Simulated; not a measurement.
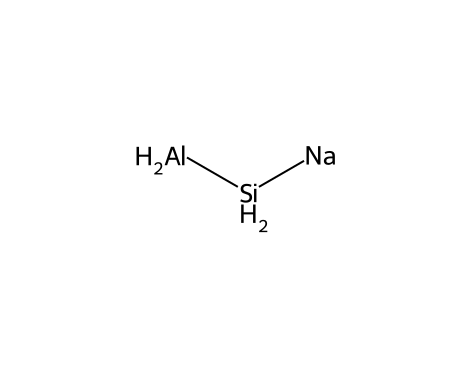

Figure made from data computed with an electronic-structure code.

2D structure.

Question: Write the SMILES.

Answer: [Na][SiH2][AlH2]

Question: Give the formula, hydrogens included.

Answer: AlH4NaSi.

Question: An optimisation with PBE0-D4/def2-TZVP gave a structure of which point group?

Answer: Cs.

Time and hardware: the PBE0-D4/def2-TZVP relaxation behind this (7 atoms in its input) took 61 s of wall time on 2 threads of Arm Neoverse V2. The host was shared, so the time is rough. The program was a development build.
